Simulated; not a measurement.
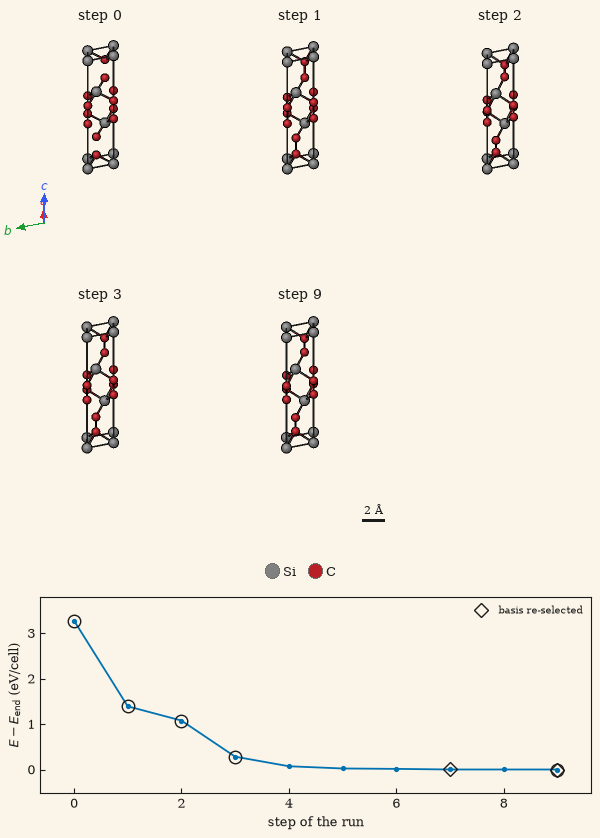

Frames of a relaxation of a crystal of SiC$_{2}$ (a generated structure, set up in R-3m) (coarse preliminary run), marked on the history of the run. Style: ball-and-stick. Shown: the conventional cell (3 times the calculation's cell), from a free direction. Lengths and directions refer to the drawn axes.

The calculation used DFT PBE, scalar-relativistic, plane waves, PAW. Set-up: plane-wave cutoff 420 eV; k-point mesh 6 × 6 × 6; occupations gaussian; smearing width 0.1 eV; no spin polarisation; cell and atoms relaxed; force threshold 0.04 eV/Å; at most 70 steps.

> What happens along the run?

Over 7 accepted moves (9 points after the start) the energy falls by 3.277 eV per cell of the calculation. The largest force component goes from 9.1 to 0.0016 eV/Å. The pressure goes from 54.34 to 0.07 GPa. At 2 points the geometry stayed and the basis and grid were re-selected for the new cell (energy shift of 13.5 meV per cell of the calculation at most each time). The largest moves relative to the cell, 0.24 Å, are those of C atoms. Si stays in place. Cell: a = b 2.776 → 2.912 Å (+4.9 %), c 10.677 → 10.921 Å (+2.3 %). Volume +12.6 %. Some distances before and after: C–C 1.792 → 1.350 Å, C–Si 1.830 → 2.034 Å. New near contacts form: C–C (1.79 → 1.35 Å). Among the angles between lasting bonds that change: Si–C–Si 98.7° → 91.4°, C–Si–C 81.3° → 88.6°, C–Si–C 98.7° → 91.4°. The space group stays R-3m (No. 166). Cost: 10 s on 1 thread of Intel(R) Xeon(R) Processor @ 2.70GHz, with other jobs on the host, peak memory 0.32 GiB. Energy changes below include the shifts from bases selected anew. From step 0 to 1: C atoms move most (0.10 Å), volume +2.4 %, energy −1.887 eV per cell of the calculation. From step 1 to 2: C atoms move most (0.19 Å), volume −0.7 %, energy −0.313 eV per cell of the calculation. From step 2 to 3: C atoms move most (0.11 Å), volume +6.6 %, energy −0.795 eV per cell of the calculation. From step 3 to 9: C atoms move most (0.05 Å), volume +3.8 %, energy −0.282 eV per cell of the calculation.

| step | E − E(0), meV/atom | largest force component, eV/Å | pressure, GPa | volume, Å³/atom | note |
| --- | --- | --- | --- | --- | --- |
| 0 | 0.00 | 9.0837 | 54.34 | 7.915 |  |
| 1 | -628.87 | 7.5952 | 27.34 | 8.104 |  |
| 2 | -733.32 | 12.8862 | 52.43 | 8.049 |  |
| 3 | -998.18 | 4.1266 | 2.57 | 8.581 |  |
| 4 | -1068.43 | 1.9668 | 1.30 | 8.683 |  |
| 5 | -1084.80 | 0.7856 | 4.15 | 8.792 |  |
| 6 | -1087.71 | 0.0169 | 0.06 | 8.880 |  |
| 7 | -1092.21 | 0.0199 | 0.69 | 8.880 | same geometry, new basis |
| 8 | -1092.22 | 0.0017 | 0.06 | 8.911 |  |
| 9 | -1092.29 | 0.0016 | 0.07 | 8.911 | same geometry, new basis |
